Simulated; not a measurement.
# BSe2: one candidate structure, part 2 of 4

Where does BSe2 go from the start given, Cu2Sb type (P4/nmm, No. 129)?

DFT PBE, scalar-relativistic, plane waves, PAW.

### 3 Coarse relaxation (candidate A)

Input file input.yaml:

```yaml
crystal:
  lattice:
    - [4.144868983, 0.0, 0.0]
    - [0.0, 4.144868983, 0.0]
    - [0.0, 0.0, 6.3242477394]
  atoms:
    - { symbol: B, position: [0.0, 0.5, 0.7] }
    - { symbol: B, position: [0.5, 0.0, 0.3] }
    - { symbol: Se, position: [0.0, 0.0, 0.0] }
    - { symbol: Se, position: [0.5, 0.5, 0.0] }
    - { symbol: Se, position: [0.0, 0.5, 0.27] }
    - { symbol: Se, position: [0.5, 0.0, 0.73] }
basis:
  ecutwfc: 420
kpoints:
  mp_grid: { grid: [4, 4, 4] }
hamiltonian:
  xc: pbe
scf:
  occupations: { method: gaussian, width: 0.1 }
  lower_state_search: "off"
output:
  forces: true
  stress: true
  eigenvalues: true
relax:
  adjacent_minimum: "off"
  f_tol: 0.04
  max_steps: 70
  cell: { stress_tol: 0.4 }
```

Command:

```sh
$ dft run input.yaml --threads 1 --pin off --max-ram 2560MiB --backend cpu --events-out ev --progress --plain --runs-dir out
```

Standard output:

```text
Warning: RAYON_NUM_THREADS=1 ignored (pool sized by the plan → 1); use --threads N
Engine: dft, x86_64-unknown-linux-gnu
Pseudopotentials: kind: paw
Pseudopotential: B, paw, valence charge 3, recommended cutoff 420 eV (normal), B.paw
Pseudopotential: Se, paw, valence charge 16, recommended cutoff 420 eV (normal), Se.paw
Functional definition: PBE
  parameter kappa = 0.804
  parameter beta = 0.06672455060314922
  exchange = pbe_x(kappa = kappa, mu = beta*pi^2/3)
  correlation = pbe_c(beta = beta)
Crystal: 6 atoms, lattice volume = 108.650 Å³
Basis set: ecut = 420 eV, 2165 PW (Γ), exchange–correlation on 60×60×90 points (8 copies of the dense FFT grid, shifted against one another)
Bands: 42, of which v1, the nominal top of the filled ones, is band 35 counted from 1 (34 counted from 0)
Symmetry: 16 space group operations
Space group: P4/nmm (ITA 129), of the structure as read, at distance tolerance 4.8e-5 Å
k-points: 18 of 64
Non-local potential: B, projectors of the file, l = 0: 2, l = 1: 2, l = 2: 1
Non-local potential: Se, projectors of the file, l = 0: 2, l = 1: 2, l = 2: 3, l = 3: 1
PAW form: soft (Blöchl's): semilocal exchange-correlation on the pseudo side does not see the compensation charge
PAW one-centre angular grid: B, 110 points (default); XC on 64 Gauss nodes
PAW one-centre angular grid: Se, 590 points (default); XC on 64 Gauss nodes
Initial density: superposition of atomic densities (neutral atoms: chi_scale 0, normalization atom), corrected by the library's trained network
Initial wavefunctions: pseudopotential atomic-orbital guess
Functional: x = pbe(κ = 0.804, μ = 0.2195149727645171), c = pbe(β = 0.06672455060314922)
SCF iter   1: F=—  HF=-22177.552194 eV  |F-HF|=—  |Δ(HF+E_count)|=         —  Δρ=8.61e-3  dr2=2.61e-1  ethr=1.77e-3  ⟨swp⟩=6.2  Hψ=2709  notcnv=0
preconditioner: auto → LDOS  [metal: Δε(μ)=0.048 eV  Ē_g=8.283 eV  σ=0.100 eV  W_gap=0.27  n_scr=36 (ndim 8)  ℏωp=19.5 eV  f_vac=0.022  D(μ)=9.38/eV (n_scr^D=122)  β→1.0]
SCF iter   2: F=—  HF=-22177.526902 eV  |F-HF|=—  |Δ(HF+E_count)|=   2.53e-2  Δρ=4.43e-3  dr2=4.41e-2  ethr=3.73e-4  ⟨swp⟩=1.9  Hψ=970  notcnv=0  defer=30
SCF iter   3: F=—  HF=-22177.522549 eV  |F-HF|=—  |Δ(HF+E_count)|=   4.35e-3  Δρ=2.50e-3  dr2=2.29e-2  ethr=6.30e-5  ⟨swp⟩=2.0  Hψ=994  notcnv=0  defer=30
SCF iter   4: F=—  HF=-22177.519580 eV  |F-HF|=—  |Δ(HF+E_count)|=   2.97e-3  Δρ=5.03e-4  dr2=4.35e-4  ethr=3.27e-5  ⟨swp⟩=2.0  Hψ=875  notcnv=0  defer=30
SCF iter   5: F=—  HF=-22177.519473 eV  |F-HF|=—  |Δ(HF+E_count)|=   1.08e-4  Δρ=1.67e-4  dr2=5.12e-5  ethr=6.21e-7  ⟨swp⟩=2.0  Hψ=1357  notcnv=0  defer=30
SCF iter   6: F=—  HF=-22177.519458 eV  |F-HF|=—  |Δ(HF+E_count)|=   1.50e-5  Δρ=6.14e-5  dr2=8.48e-6  ethr=7.31e-8  ⟨swp⟩=2.0  Hψ=1352  notcnv=0  defer=30
SCF iter   7: F=—  HF=-22177.519456 eV  |F-HF|=—  |Δ(HF+E_count)|=   1.42e-6  Δρ=2.29e-5  dr2=1.49e-6  ethr=1.21e-8  ⟨swp⟩=2.3  Hψ=1315  notcnv=0  defer=30
SCF iter   8: F=-22177.519456 eV  HF=-22177.519456 eV  |F-HF|=8.81e-9  |Δ(HF+E_count)|=   2.52e-7  Δρ=4.15e-6  dr2=1.48e-8  ethr=1.43e-10  ⟨swp⟩=6.9  Hψ=3598  notcnv=0
SCF 1 converged in 8 iterations: F = -22177.519456 eV  dr2 = 1.48e-8
relax step   1: F+E_penalty+E_count = -22177.51945585 eV  Δ(F+E_penalty+E_count) = +0.000e0 eV  max|allowed force component| = 2.906e0 eV/Å  Δτ_max = 0.0000 Å  P = +3.790 GPa  Ω = 108.650 Å³  (8 SCF iters, dr2 threshold 1.00e-7 eV, accepted)
Crystal: 6 atoms, lattice volume = 109.476 Å³
Basis set: ecut = 420 eV, 2133 PW (Γ), exchange–correlation on 60×60×90 points (8 copies of the dense FFT grid, shifted against one another)
Initial density: handed on by an earlier stage of this run
Initial wavefunctions: those handed on with the density
iter 1 solved again at ethr=2.02e-4 eV; its pass at ethr=3.10e-3 eV (dr2=1.41e-1 eV) is discarded
SCF iter   1: F=—  HF=-22178.685831 eV  |F-HF|=—  |Δ(HF+E_count)|=         —  Δρ=9.89e-3  dr2=1.39e-1  ethr=2.02e-4  ⟨swp⟩=1.0  Hψ=3703  notcnv=0
preconditioner: auto → LDOS  [metal: Δε(μ)=0.037 eV  Ē_g=8.123 eV  σ=0.100 eV  W_gap=0.20  n_scr=36 (ndim 8)  ℏωp=19.4 eV  f_vac=0.010  D(μ)=5.04/eV (n_scr^D=36)  β→1.0]
SCF iter   2: F=—  HF=-22178.664487 eV  |F-HF|=—  |Δ(HF+E_count)|=   2.13e-2  Δρ=2.20e-3  dr2=1.23e-2  ethr=1.98e-4  ⟨swp⟩=2.2  Hψ=1033  notcnv=0
SCF iter   3: F=—  HF=-22178.664484 eV  |F-HF|=—  |Δ(HF+E_count)|=   2.11e-6  Δρ=1.39e-3  dr2=3.35e-3  ethr=1.76e-5  ⟨swp⟩=2.0  Hψ=1396  notcnv=0
SCF iter   4: F=—  HF=-22178.663026 eV  |F-HF|=—  |Δ(HF+E_count)|=   1.46e-3  Δρ=2.36e-4  dr2=7.54e-5  ethr=4.78e-6  ⟨swp⟩=2.0  Hψ=1388  notcnv=0
SCF iter   5: F=—  HF=-22178.663006 eV  |F-HF|=—  |Δ(HF+E_count)|=   1.96e-5  Δρ=6.30e-5  dr2=1.28e-5  ethr=1.08e-7  ⟨swp⟩=2.0  Hψ=1388  notcnv=0
SCF iter   6: F=-22178.663005 eV  HF=-22178.663005 eV  |F-HF|=1.05e-7  |Δ(HF+E_count)|=   1.04e-6  Δρ=1.56e-5  dr2=2.74e-7  ethr=8.57e-10  ⟨swp⟩=3.1  Hψ=2934  notcnv=0
the search or the solves at the SCF's close seem to have found levels that the self-consistency loop had missed (the run counts 1). By its estimate they hold under 1e-12 electrons; where the run keeps them, the occupations were computed again with them
SCF 2 converged in 6 iterations: F = -22178.663005 eV  dr2 = 2.74e-7
relax step   2: F+E_penalty+E_count = -22178.66300505 eV  Δ(F+E_penalty+E_count) = -1.144e0 eV  max|allowed force component| = 2.656e0 eV/Å  Δτ_max = 0.1949 Å  P = -0.880 GPa  Ω = 109.476 Å³  energy of the carried Pulay correction = -1.634e-4 eV  (6 SCF iters, dr2 threshold 6.00e-7 eV, accepted)
Crystal: 6 atoms, lattice volume = 108.086 Å³
Basis set: ecut = 420 eV, 2109 PW (Γ), exchange–correlation on 60×60×90 points (8 copies of the dense FFT grid, shifted against one another)
iter 1 solved again at ethr=5.82e-5 eV; its pass at ethr=3.10e-3 eV (dr2=4.07e-2 eV) is discarded
SCF iter   1: F=—  HF=-22179.706685 eV  |F-HF|=—  |Δ(HF+E_count)|=         —  Δρ=8.34e-3  dr2=4.06e-2  ethr=5.82e-5  ⟨swp⟩=1.6  Hψ=3490  notcnv=0
preconditioner: auto → Kerker (q_TF=auto, 2.538 Å⁻¹)  [metal: Δε(μ)=0.021 eV  Ē_g=8.108 eV  σ=0.100 eV  W_gap=0.12  n_scr=36 (ndim 8)  ℏωp=19.6 eV  f_vac=0.002  D(μ)=5.82/eV (n_scr^D=50)]
SCF iter   2: F=—  HF=-22179.702083 eV  |F-HF|=—  |Δ(HF+E_count)|=   4.60e-3  Δρ=4.85e-3  dr2=1.44e-2  ethr=5.80e-5  ⟨swp⟩=1.0  Hψ=756  notcnv=0
preconditioner: auto → Resta (q_TF=auto, 2.538 Å⁻¹)  ε∞=6.8  [insulator: Δε(μ)=0.224 eV  Ē_g=8.110 eV  σ=0.100 eV  W_gap=0.51  n_scr=36 (ndim 8)  ℏωp=19.6 eV  f_vac=0.002  D(μ)=5.84/eV (n_scr^D=50)  ε∞_Penn≈6.8]
SCF iter   3: F=—  HF=-22179.700226 eV  |F-HF|=—  |Δ(HF+E_count)|=   1.86e-3  Δρ=5.07e-4  dr2=2.50e-4  ethr=2.06e-5  ⟨swp⟩=2.3  Hψ=1025  notcnv=0
SCF iter   4: F=—  HF=-22179.700173 eV  |F-HF|=—  |Δ(HF+E_count)|=   5.31e-5  Δρ=1.98e-4  dr2=3.54e-5  ethr=3.58e-7  ⟨swp⟩=2.0  Hψ=1387  notcnv=0
SCF iter   5: F=—  HF=-22179.700149 eV  |F-HF|=—  |Δ(HF+E_count)|=   2.31e-5  Δρ=6.83e-5  dr2=4.99e-6  ethr=5.05e-8  ⟨swp⟩=2.0  Hψ=1385  notcnv=0
SCF iter   6: F=-22179.700152 eV  HF=-22179.700152 eV  |F-HF|=2.96e-7  |Δ(HF+E_count)|=   2.44e-6  Δρ=1.76e-5  dr2=3.84e-7  ethr=8.57e-10  ⟨swp⟩=3.1  Hψ=3165  notcnv=0
SCF 3 converged in 6 iterations: F = -22179.700152 eV  dr2 = 3.84e-7
relax step   3: F+E_penalty+E_count = -22179.70015219 eV  Δ(F+E_penalty+E_count) = -1.037e0 eV  max|allowed force component| = 2.385e0 eV/Å  Δτ_max = 0.1951 Å  P = -2.652 GPa  Ω = 108.086 Å³  energy of the carried Pulay correction = +1.124e-4 eV  (6 SCF iters, dr2 threshold 6.00e-7 eV, accepted)
[... from here on, the SCF cycles and remarks between the steps are left out ...]
relax step   4: F+E_penalty+E_count = -22180.56310698 eV  Δ(F+E_penalty+E_count) = -8.630e-1 eV  max|allowed force component| = 1.136e0 eV/Å  Δτ_max = 0.1934 Å  P = -0.031 GPa  Ω = 105.713 Å³  energy of the carried Pulay correction = +5.913e-4 eV  (7 SCF iters, dr2 threshold 6.00e-7 eV, accepted)
relax step   5: F+E_penalty+E_count = -22181.03330456 eV  Δ(F+E_penalty+E_count) = -4.702e-1 eV  max|allowed force component| = 2.530e0 eV/Å  Δτ_max = 0.1951 Å  P = +6.531 GPa  Ω = 99.726 Å³  energy of the carried Pulay correction = +1.848e-3 eV  (8 SCF iters, dr2 threshold 6.00e-7 eV, accepted)
relax step   6: F+E_penalty+E_count = -22181.94903953 eV  Δ(F+E_penalty+E_count) = -9.157e-1 eV  max|allowed force component| = 2.138e0 eV/Å  Δτ_max = 0.1923 Å  P = +4.888 GPa  Ω = 98.047 Å³  energy of the carried Pulay correction = +2.214e-3 eV  (7 SCF iters, dr2 threshold 6.00e-7 eV, accepted)
relax step   7: F+E_penalty+E_count = -22183.26663370 eV  Δ(F+E_penalty+E_count) = -1.318e0 eV  max|allowed force component| = 2.442e0 eV/Å  Δτ_max = 0.1966 Å  P = +4.917 GPa  Ω = 95.815 Å³  energy of the carried Pulay correction = +2.709e-3 eV  (8 SCF iters, dr2 threshold 6.00e-7 eV, accepted)
relax step   8: F+E_penalty+E_count = -22184.41895477 eV  Δ(F+E_penalty+E_count) = -1.152e0 eV  max|allowed force component| = 2.082e0 eV/Å  Δτ_max = 0.1966 Å  P = +5.880 GPa  Ω = 93.526 Å³  energy of the carried Pulay correction = +3.229e-3 eV  (8 SCF iters, dr2 threshold 6.00e-7 eV, accepted)
relax step   9: F+E_penalty+E_count = -22185.19737934 eV  Δ(F+E_penalty+E_count) = -7.784e-1 eV  max|allowed force component| = 1.148e0 eV/Å  Δτ_max = 0.1950 Å  P = +3.972 GPa  Ω = 94.135 Å³  energy of the carried Pulay correction = +3.089e-3 eV  (8 SCF iters, dr2 threshold 6.00e-7 eV, accepted)
relax step  10: F+E_penalty+E_count = -22185.68338930 eV  Δ(F+E_penalty+E_count) = -4.860e-1 eV  max|allowed force component| = 5.039e-1 eV/Å  Δτ_max = 0.2000 Å  P = +6.351 GPa  Ω = 94.146 Å³  energy of the carried Pulay correction = +3.087e-3 eV  (9 SCF iters, dr2 threshold 6.00e-7 eV, accepted)
relax step  11: F+E_penalty+E_count = -22185.92952935 eV  Δ(F+E_penalty+E_count) = -2.461e-1 eV  max|allowed force component| = 6.193e-1 eV/Å  Δτ_max = 0.1276 Å  P = -1.049 GPa  Ω = 103.364 Å³  energy of the carried Pulay correction = +1.076e-3 eV  (8 SCF iters, dr2 threshold 6.00e-7 eV, accepted)
relax step  12: F+E_penalty+E_count = -22185.88210549 eV  Δ(F+E_penalty+E_count) = +4.742e-2 eV  max|allowed force component| = 1.075e0 eV/Å  Δτ_max = 0.1517 Å  P = +1.431 GPa  Ω = 104.947 Å³  energy of the carried Pulay correction = +7.481e-4 eV  (7 SCF iters, dr2 threshold 6.00e-7 eV, rejected (line search))
relax step  13: F+E_penalty+E_count = -22185.96097186 eV  Δ(F+E_penalty+E_count) = -3.144e-2 eV  max|allowed force component| = 6.692e-2 eV/Å  Δτ_max = 0.0758 Å  P = +0.372 GPa  Ω = 103.666 Å³  energy of the carried Pulay correction = +1.013e-3 eV  (8 SCF iters, accepted)
relax step  14: F+E_penalty+E_count = -22185.96274394 eV  Δ(F+E_penalty+E_count) = -1.772e-3 eV  max|allowed force component| = 2.046e-3 eV/Å  Δτ_max = 0.0139 Å  P = -0.001 GPa  Ω = 103.816 Å³  energy of the carried Pulay correction = +9.819e-4 eV  (5 SCF iters, dr2 threshold 6.00e-7 eV, accepted)
Basis set: ecut = 420 eV, 1983 PW (Γ), exchange–correlation on 60×60×80 points (8 copies of the dense FFT grid, shifted against one another)
Initial wavefunctions: pseudopotential atomic-orbital guess (no wavefunctions were taken with the density)
iter 1 solved again at ethr=4.14e-8 eV; its pass at ethr=3.10e-3 eV (dr2=2.90e-5 eV) is discarded
SCF iter   1: F=—  HF=-22185.960681 eV  |F-HF|=—  |Δ(HF+E_count)|=         —  Δρ=4.42e-4  dr2=5.18e-6  ethr=4.14e-8  ⟨swp⟩=3.1  Hψ=4711  notcnv=0
preconditioner: auto → Resta (q_TF=auto, 2.555 Å⁻¹)  ε∞=4.9  [insulator: Δε(μ)=0.177 eV  Ē_g=10.072 eV  σ=0.100 eV  W_gap=0.79  n_scr=28 (ndim 8)  ℏωp=20.0 eV  f_vac=0.000  D(μ)=2.11/eV (n_scr^D=14)  ε∞_Penn≈4.9]
SCF iter   2: F=—  HF=-22185.961702 eV  |F-HF|=—  |Δ(HF+E_count)|=   1.02e-3  Δρ=2.24e-4  dr2=1.44e-6  ethr=7.40e-9  ⟨swp⟩=1.9  Hψ=818  notcnv=0
SCF iter   3: F=—  HF=-22185.962063 eV  |F-HF|=—  |Δ(HF+E_count)|=   3.60e-4  Δρ=8.25e-6  dr2=6.99e-8  ethr=2.06e-9  ⟨swp⟩=2.0  Hψ=934  notcnv=0
SCF iter   4: F=—  HF=-22185.962063 eV  |F-HF|=—  |Δ(HF+E_count)|=   2.12e-7  Δρ=3.14e-6  dr2=6.95e-9  ethr=9.99e-11  ⟨swp⟩=2.0  Hψ=1333  notcnv=0
SCF iter   5: F=-22185.962063 eV  HF=-22185.962063 eV  |F-HF|=1.11e-9  |Δ(HF+E_count)|=   3.13e-8  Δρ=1.02e-6  dr2=1.75e-9  ethr=5.49e-12  ⟨swp⟩=4.4  Hψ=2767  notcnv=0
SCF 15 converged in 5 iterations: F = -22185.962063 eV  dr2 = 1.75e-9
relax step  15: F+E_penalty+E_count = -22185.96206284 eV  Δ(F+E_penalty+E_count) = +6.811e-4 eV  max|allowed force component| = 1.895e-3 eV/Å  Δτ_max = 0.0000 Å  P = +0.007 GPa  Ω = 103.816 Å³  stress off target by 8.47e-3 GPa  SCF on the basis re-selected at this cell (its energy is not comparable with the rows above)  (5 SCF iters)
basis re-selected at this cell: Δ(F+E_penalty+E_count) = +6.811e-4 eV, ΔP = +0.008 GPa vs the last step (what re-selecting the basis moved, of the pressure what is left beyond the Pulay correction that the steps carried, after the strain that the cell walked since its last selection, with what the two solves' SCF thresholds leave and, on support functions, any second-order correction that the steps lacked; it is no measure of the basis error at this ecutwfc). The dense FFT grid was sized anew with the basis: this SCF ran on 30×30×40 points, the steps before it on 30×30×45, so part of this shift can come from that change (see relax.cell in the input reference). This SCF's stress stands 8.47e-3 GPa from its target on what of the cell is left free (relax.cell.stress_tol is 4.00e-1 GPa) and its largest allowed force component is 1.89e-3 eV/Å (relax.f_tol is 4.00e-2 eV/Å): within both
SCF converged after 5 iterations
Free energy (F): -22185.962063 eV
Harris-Foulkes:  -22185.962063 eV  (|F-HF|=1.11e-9)
Internal energy: -22185.951504 eV  (E = F + TS)
E sigma→0 (E₀):  -22185.956783 eV
Entropy (-TS):   -0.010559 eV (-1.760 meV/atom)
Fermi energy:    9.998324 eV
--- Per-component energies (eV) ---
  E_band       = -1438.224165
  E_kinetic    = 561.383216
  E_local      = -9157.628418  (includes V_loc(G=0)·N_el)
  E_nonlocal   = -2354.211020
  E_hartree    = 4556.497257
  E_xc         = -478.130694
  E_vxc        = -465.415234  (∫ρ·V_xc dr)
  E_paw        = -7805.189011  (= ΣΔE_a)
  E_vpaw       = 864.653050  (= ΣTr[D̂ρ^β])
  E_aug_tail   = -0.002334  (compensation charges beyond the density's cutoff)
  E_ewald      = -7508.670500
  E_smearing   = -0.010559  (= −TS)
  E_closure    = 0.000000  (closes the sum)
  Σ components = -22185.962063   (vs F -22185.962063, Δ=0.00e0)
--- Forces (eV/Å), atoms counted from 1 ---
  atom   1  B      0.00000000     0.00000000    -0.00056818
  atom   2  B      0.00000000     0.00000000     0.00056818
  atom   3  Se     0.00000000     0.00000000    -0.00000000
  atom   4  Se     0.00000000     0.00000000    -0.00000000
  atom   5  Se     0.00000000     0.00000000     0.00189452
  atom   6  Se     0.00000000     0.00000000    -0.00189452
  max |Σ_I F_I| component: 5.55e-17 eV/Å
--- Stress (GPa, compression-positive) ---
        0.008467       0.000000       0.000000
        0.000000       0.008467       0.000000
        0.000000       0.000000       0.003881
  P = ⅓ Tr σ = 0.0069 GPa (0.069 kbar)
--- Band table (eV; the first three rows and the last of 18) ---
  k-point 0: bands = ["-38.4830", "-38.4746", "-38.4660", "-38.4617", "-38.4133", "-38.4094", "-38.4032", "-38.3948", "-38.3796", "-38.3796", "-38.3776", "-38.3769", "-38.3769", "-38.3723", "-38.3723", "-38.3713", "-38.3690", "-38.3690", "-38.3416", "-38.3335", "-6.5721", "-4.3065", "-2.3593", "-1.9125", "2.1997", "2.7943", "2.7943", "5.5543", "6.4341", "6.4341", "6.5656", "7.2780", "7.2780", "8.7272", "9.1856", "11.1065", "11.2575", "11.2575", "13.4076", "13.4076", "14.2547", "14.9486"]
  k-point 1: bands = ["-38.4830", "-38.4746", "-38.4660", "-38.4617", "-38.4133", "-38.4094", "-38.4032", "-38.3948", "-38.3795", "-38.3795", "-38.3776", "-38.3769", "-38.3769", "-38.3724", "-38.3724", "-38.3714", "-38.3691", "-38.3691", "-38.3416", "-38.3335", "-6.4613", "-4.6245", "-2.1908", "-1.9102", "2.5885", "2.8609", "2.8609", "5.0542", "5.9859", "5.9859", "7.4178", "7.6741", "7.6741", "8.1274", "8.6145", "11.0344", "11.0815", "11.0815", "13.8872", "13.8872", "14.8008", "15.1176"]
  k-point 2: bands = ["-38.4830", "-38.4746", "-38.4660", "-38.4617", "-38.4133", "-38.4094", "-38.4032", "-38.3948", "-38.3795", "-38.3795", "-38.3776", "-38.3769", "-38.3769", "-38.3724", "-38.3724", "-38.3714", "-38.3691", "-38.3691", "-38.3416", "-38.3335", "-6.3186", "-4.9370", "-2.0601", "-1.9078", "2.9347", "2.9347", "3.0522", "4.8555", "5.6724", "5.6724", "7.0840", "7.9380", "7.9380", "8.1555", "8.5105", "10.8369", "10.8975", "10.8975", "14.4554", "14.5792", "14.5792", "15.4985"]
  k-point 17: bands = ["-38.4727", "-38.4727", "-38.4701", "-38.4701", "-38.4061", "-38.4061", "-38.4050", "-38.4050", "-38.3797", "-38.3797", "-38.3766", "-38.3766", "-38.3743", "-38.3743", "-38.3720", "-38.3720", "-38.3687", "-38.3687", "-38.3372", "-38.3372", "-4.0722", "-4.0722", "-3.5344", "-3.5344", "0.3009", "0.3009", "3.7388", "3.7388", "6.1148", "6.1148", "7.5510", "7.5510", "11.1461", "11.1461", "11.2324", "11.2324", "11.8723", "11.8723", "13.6952", "13.6952", "14.1749", "14.1749"]
--- Relaxed structure (14 steps of the walk, 13 accepted, 1 SCFs on fresh bases) ---
  F+E_penalty+E_count = -22185.96206284 eV   max|allowed force component| = 1.895e-3 eV/Å   (the final SCF, on the basis selected at the relaxed cell)
  cell:  # Å, volume = 103.8159 Å³
    - [4.218267930252229, 2.0911465817561287e-33, 0.0]
    - [2.0911465817561287e-33, 4.218267930252229, 0.0]
    - [0.0, 0.0, 5.834390380909796]
  atoms:
    - { symbol: B, position: [-9.350556692737653e-35, 0.49999999999999994, 0.8705905109169173] }
    - { symbol: B, position: [0.49999999999999994, -2.5335138240595008e-36, 0.1294094890830824] }
    - { symbol: Se, position: [-2.3625961750333567e-35, 1.7772410407581274e-36, -7.314592122082746e-19] }
    - { symbol: Se, position: [0.49999999999999994, 0.49999999999999994, -7.314592122082744e-19] }
    - { symbol: Se, position: [1.148627103278061e-34, 0.49999999999999994, 0.5208715511885454] }
    - { symbol: Se, position: [0.49999999999999994, -4.5777191573229576e-35, 0.47912844881145433] }
```

Wall time 1.7 min (1 thread of Intel Xeon Platinum 8488C (Sapphire Rapids), shared host); peak memory 0.43 GiB.

The steps of the relaxation:

```
step  energy from step 1 (eV/cell)  largest force component (eV/Å)  pressure (GPa)  volume (Å³)
   1                        0.0000                          2.9060            3.79       108.65
   2                       -1.1435                          2.6561           -0.88       109.48
   3                       -2.1807                          2.3854           -2.65       108.09
   4                       -3.0437                          1.1360           -0.03       105.71
   5                       -3.5138                          2.5298            6.53        99.73
   6                       -4.4296                          2.1384            4.89        98.05
   7                       -5.7472                          2.4421            4.92        95.82
   8                       -6.8995                          2.0817            5.88        93.53
   9                       -7.6779                          1.1477            3.97        94.14
  10                       -8.1639                          0.5039            6.35        94.15
  11                       -8.4101                          0.6193           -1.05       103.36
  12                       -8.3626                          1.0751            1.43       104.95
  13                       -8.4415                          0.0669            0.37       103.67
  14                       -8.4433                          0.0020            0.00       103.82
  15                       -8.4426                          0.0019            0.01       103.82
```

Step 1 is the start. Step 15 repeats the geometry before it on a plane-wave basis chosen anew for that cell, so its energy need not be comparable with the rows above. Step 12 was tried and not accepted.

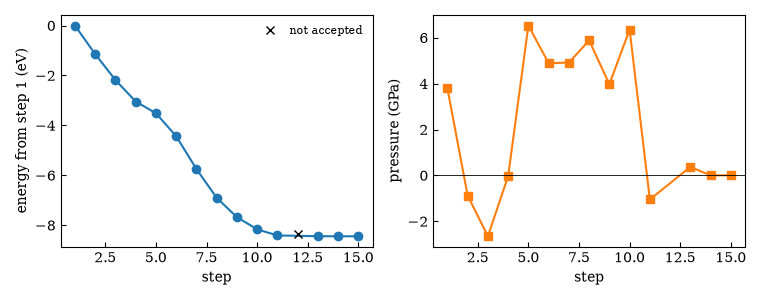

Energy and pressure along the relaxation.

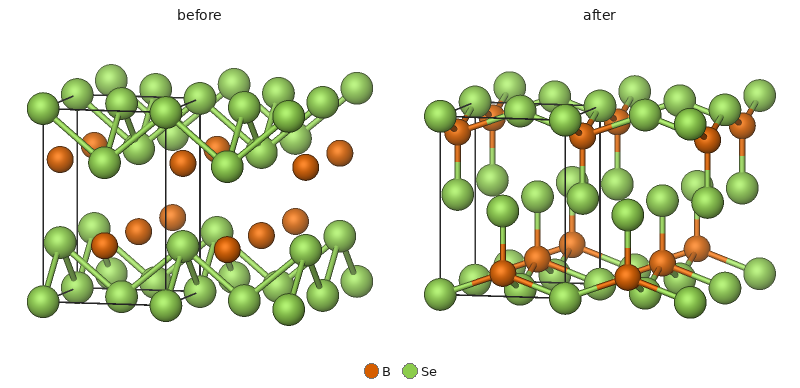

The structure before (left) and after (right) the relaxation, drawn at the same scale.

|  | before | after | change |
| --- | --- | --- | --- |
| a (Å) | 4.145 | 4.218 | +1.8 % |
| b (Å) | 4.145 | 4.218 | +1.8 % |
| c (Å) | 6.324 | 5.834 | -7.7 % |
| volume (Å³/atom) | 18.11 | 17.30 | -4.4 % |
| shortest distance (Å) | 2.685 | 2.040 | -24.0 % |
| space group (0.01 Å) | P4/nmm | P4/nmm | same |

The run keeps the 16 symmetry operations of the start, so it could not have lowered the symmetry.

(Continued in part 3 of 4.)
